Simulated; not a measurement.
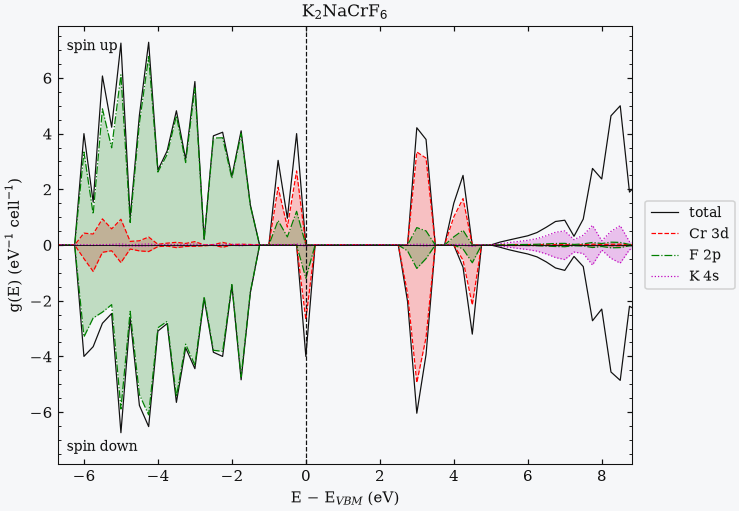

Density of states. Energies are counted from the top of the valence band. The partial curves are projected on Löwdin-orthogonalised atomic shells; they sum to less than the total at higher energies, where shells without a projector contribute. Spin-down states are drawn negative.

Structure: K$_{2}$NaCrF$_{6}$, space group P1, 10 atoms in the cell, a distorted cell; a = 5.84 Å, b = 6.01 Å, c = 5.91 Å, α = 58.24°, β = 58.08°, γ = 57.23°.

Method: DFT with PBE, PAW plane waves, Ueff = 2.6 eV on Cr d, spin-polarised, 4×4×4 k mesh, Fermi-Dirac smearing of 0.1 eV.

### Metal or insulator, going by the density of states?

There is a gap; over the k points computed it is 2.82 eV.

### What do the unequal spin channels mean for the moment?

The two spin channels differ: the cell has a net moment of 1.0 μB, with spin up in the majority.

### Where is the centre of the Cr 3d band?

Over the range shown, the centre of the Cr 3d weight lies 0.9 eV above the valence-band top, and about 40 % of the shell is filled.

### Which states form the band edges?

By projected weight, the top eV of the valence band is Cr 3d (70 %) and F 2p (30 %); the bottom eV of the conduction band is Cr 3d (85 %) and F 2p (15 %). Both edges come from the same d shell, so this is a d–d gap.

This magnetic state lies 17 meV an atom above the lowest one found. The atoms aren't at rest in this cell (largest force 5.1 eV/Å), so the relaxed material can differ. The cell is at 8 GPa in this functional.

Timing: the run behind this (10 atoms in its input) took 2.6 min on 2 threads (processor not recorded). The program was a development build.
